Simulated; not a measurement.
# Run report: Ga3CuAg5Sn2Au (charge −1), single-point calculation

The run: single-point calculation of Ga3CuAg5Sn2Au (P1, 12 atoms in the cell, total charge −1). Method and program: DFT, PBE, plane waves, PAW.

The structure was built on a prototype by a generator; it need not be a known phase. The run did not end well. Figures and captions count atoms from 1; the log counts them from 0 in places.

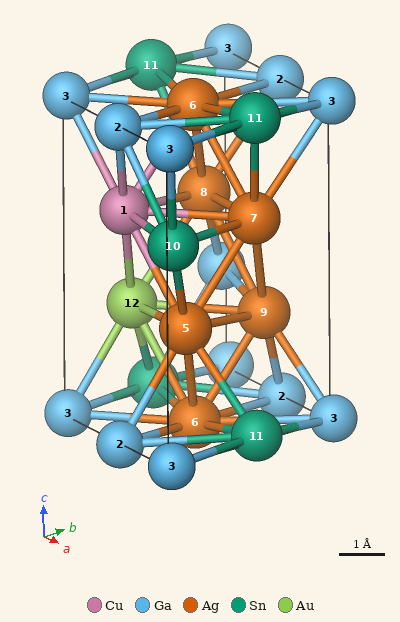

Figure 1. The input geometry (ball-and-stick view of the cell of the calculation, seen slightly off an axis; atoms are numbered from 1 in the order of the input). An atom can appear more than once, as a periodic image.

### The input
```yaml
crystal:
  lattice:
    - [-4.226763, -4.252916, 0.054592]
    - [-0.038633, 4.236185, 4.1797]
    - [-4.183353, 4.254109, -4.171357]
  atoms:
    - { symbol: Cu, position: [0.3354324094, 0.1613507684, 0.6782428381] }
    - { symbol: Ga, position: [0.5041025891, 0.0196867211, 0.9893073786] }
    - { symbol: Ga, position: [0.0061951054, 0.0178239466, 0.0047715199] }
    - { symbol: Ga, position: [0.1782130247, 0.8583515317, 0.3702556176] }
    - { symbol: Ag, position: [0.6576306114, 0.3299778169, 0.3336365805] }
    - { symbol: Ag, position: [0.4956154407, 0.4877794463, 0.9875499246] }
    - { symbol: Ag, position: [0.8243175417, 0.6504117531, 0.6603814699] }
    - { symbol: Ag, position: [0.3318845255, 0.6557318564, 0.6600289844] }
    - { symbol: Ag, position: [0.6462951921, 0.8213089428, 0.3077653179] }
    - { symbol: Sn, position: [0.8302195519, 0.1461143376, 0.6506319003] }
    - { symbol: Sn, position: [0.0197145822, 0.534847274, 0.0256190518] }
    - { symbol: Au, position: [0.172484459, 0.3092276335, 0.3355877329] }
basis:
  ecutwfc: 420
kpoints:
  mp_grid: { grid: [6, 7, 5] }
hamiltonian:
  xc: pbe
scf:
  occupations: { method: fermi_dirac, width: 0.01 }
  algorithm: direct_min
output:
  forces: true
  eigenvalues: true
  stress: true
total_charge: -1
```

Hardware: 4 threads of Arm Neoverse V1, 24 GiB of memory available, shared host.

Launched with:
```bash
dft run input.yaml --threads 4 --pin off --max-ram 9216MiB --backend cpu --events-out ev --progress --plain --runs-dir out
```

### What the program printed
```
Engine: dft, aarch64-unknown-linux-gnu
Pseudopotentials: kind: paw
Pseudopotential: Cu, paw, valence charge 19, recommended cutoff 420 eV (normal), Cu.paw
Pseudopotential: Ga, paw, valence charge 13, recommended cutoff 420 eV (normal), Ga.paw
Pseudopotential: Ag, paw, valence charge 19, recommended cutoff 420 eV (normal), Ag.paw
Pseudopotential: Sn, paw, valence charge 14, recommended cutoff 420 eV (normal), Sn.paw
Pseudopotential: Au, paw, valence charge 19, recommended cutoff 420 eV (normal), Au.paw
Functional definition: PBE
  parameter kappa = 0.804
  parameter beta = 0.06672455060314922
  exchange = pbe_x(kappa = kappa, mu = beta*pi^2/3)
  correlation = pbe_c(beta = beta)
Crystal: 12 atoms, lattice volume = 225.852 Å³
Basis set: ecut = 420 eV, 4401 PW (Γ), exchange–correlation on 90×80×100 points (8 copies of the dense FFT grid, shifted against one another)
Bands: 121, of which v1, the nominal top of the filled ones, is band 101 counted from 1 (100 counted from 0)
Symmetry: 1 space group operations
Space group: P1 (ITA 1), of the structure as read, at distance tolerance 6.1e-5 Å
k-points: 106 of 210 (time reversal used)
Non-local potential: Cu, projectors of the file, l = 0: 3, l = 1: 2, l = 2: 3, l = 3: 1
Non-local potential: Ga, projectors of the file, l = 0: 2, l = 1: 2, l = 2: 3, l = 3: 1
Non-local potential: Ag, projectors of the file, l = 0: 3, l = 1: 2, l = 2: 2, l = 3: 1
Non-local potential: Sn, projectors of the file, l = 0: 2, l = 1: 2, l = 2: 2, l = 3: 2
Non-local potential: Au, projectors of the file, l = 0: 3, l = 1: 2, l = 2: 2, l = 3: 1
PAW form: soft (Blöchl's): semilocal exchange-correlation on the pseudo side does not see the compensation charge
PAW one-centre angular grid: Cu, 590 points (default); XC on 64 Gauss nodes
PAW one-centre angular grid: Ga, 590 points (default); XC on 64 Gauss nodes
PAW one-centre angular grid: Ag, 590 points (default); XC on 64 Gauss nodes
PAW one-centre angular grid: Sn, 590 points (default); XC on 64 Gauss nodes
PAW one-centre angular grid: Au, 590 points (default); XC on 64 Gauss nodes
Initial density: superposition of atomic densities (neutral atoms scaled as one to the charged cell's electrons: chi_scale 0, normalization atom), corrected by the library's trained network
Initial wavefunctions: pseudopotential atomic-orbital guess
Functional: x = pbe(κ = 0.804, μ = 0.2195149727645171), c = pbe(β = 0.06672455060314922)
SCF iter   1: F=—  HF=-81110.987031 eV  |F-HF|=—  |Δ(HF+E_count)|=         —  Δρ=5.14e-2  dr2=5.09e0  ethr=1.77e-3  ⟨swp⟩=6.4  Hψ=51490  notcnv=0
preconditioner: auto → Kerker (q_TF=auto, 2.676 Å⁻¹)  [metal: Δε(μ)=0.006 eV  Ē_g=13.067 eV  σ=0.010 eV  W_gap=0.14  n_scr=72 (ndim 8)  ℏωp=29.8 eV  f_vac=0.000  D(μ)=4.37/eV (n_scr^D=22)]
SCF iter   2: F=—  HF=-81110.705753 eV  |F-HF|=—  |Δ(HF+E_count)|=   2.81e-1  Δρ=3.26e-2  dr2=1.78e0  ethr=1.77e-3  ⟨swp⟩=4.2  Hψ=37296  notcnv=0  defer=4
SCF iter   3: F=—  HF=-81110.126648 eV  |F-HF|=—  |Δ(HF+E_count)|=   5.79e-1  Δρ=7.81e-3  dr2=2.71e-1  ethr=8.88e-4  ⟨swp⟩=4.3  Hψ=28836  notcnv=0  defer=13
iter 4 solved again at ethr=7.71e-6 eV; its pass at ethr=1.35e-4 eV (dr2=1.55e-2 eV) is discarded
SCF iter   4: F=—  HF=-81110.081769 eV  |F-HF|=—  |Δ(HF+E_count)|=   4.49e-2  Δρ=1.63e-3  dr2=1.55e-2  ethr=7.71e-6  ⟨swp⟩=3.4  Hψ=54838  notcnv=0  defer=26
```

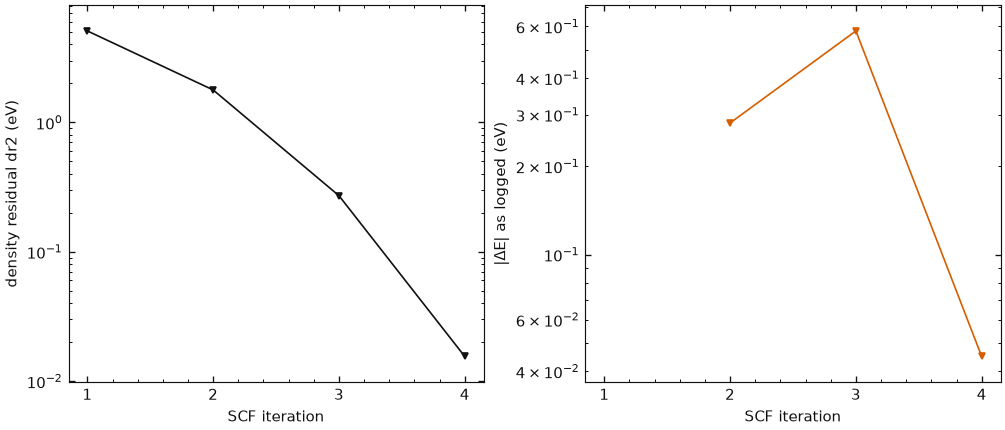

Figure 2. Convergence of the self-consistent field: density residual dr2 and size of the energy change against the SCF iteration. The run ended after 4 iterations.

### What the run reported

```tsv
quantity	value
outcome	stopped at the time limit
space group (tolerance 0.01 Å)	P1 (1)
wall time	6.3 min (CPU time 25 min)
peak memory	6.4 GiB
```

### What went wrong

Settings chosen away from the usual ones: total_charge set to -1; scf.occupations.method set to fermi_dirac (from gaussian); scf.occupations.width set to 0.01 (from 0.1); scf.algorithm set to direct_min. The run was cut off by its time limit, so the output is incomplete.
